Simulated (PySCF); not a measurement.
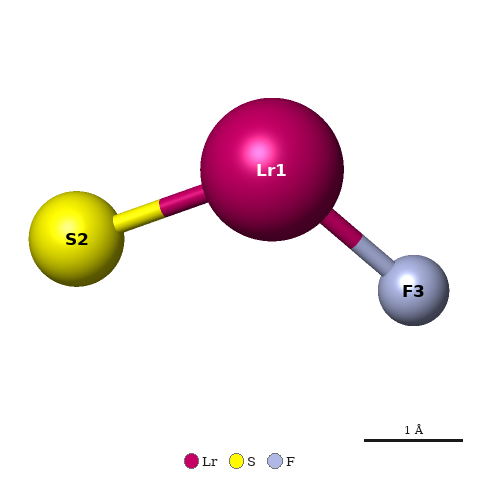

The view is orthographic, and the bar gives the scale. Charge 0, singlet. Computed geometry: PBE0/RSC97/def2-SVP with core potentials optimisation.

Write Cartesian coordinates in Å in the frame of the picture: x to the right, y up, z towards the viewer, origin at the mean of the atomic positions.

```xyz
3
LrSF
Lr   0.19   0.65   0.46
S   -1.83  -0.06  -0.40
F    1.64  -0.59  -0.05
```

The search tried a few shapes and spins; others may lie lower.

The run behind this (3 atoms in its input) took 77 s of wall time on 2 threads of Arm Neoverse V2. The host was shared with other jobs.
